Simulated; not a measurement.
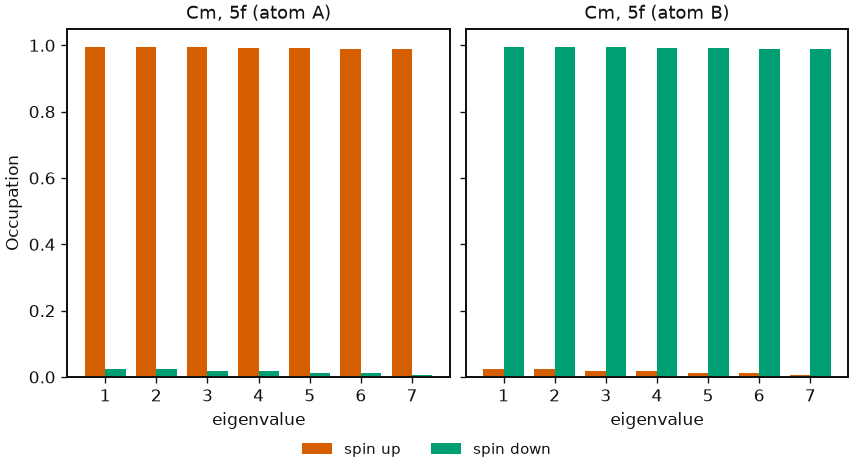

Eigenvalues of the local occupation matrix of the f shell, one panel for each unlike atom (Löwdin-orthogonalised atomic projectors).

Calculation on CmB, space group Cmcm, 8 atoms in the cell, CrB type.

Level of theory: DFT PBE+U, scalar-relativistic, plane waves, PAW, Ueff = 2 eV on Cm f, spin-polarised, 4×4×2 k mesh, Gaussian smearing of 0.05 eV.

**What configuration do these occupations show?**

Counting eigenvalues over 0.6 as filled, Cm (atom A) has 7 filled f states (f⁷), 7 up and 0 down; the eigenvalues sum to 7.1; Cm (atom B) has 7 filled f states (f⁷), 0 up and 7 down; the eigenvalues sum to 7.1.

The run may have settled in a state above the lowest, so this need not be the ground state. The structure was built from a prototype or by substitution, so it need not be a known phase. The k mesh is coarse for this system. Spin-orbit coupling is left out, which matters for Cm.

Timing: the PBE+U single point behind this (8 atoms in its input) needed 23 s on 2 threads of Arm Neoverse V1, with a peak memory of 0.76 GiB. The host was shared with other jobs. The program was a development build.
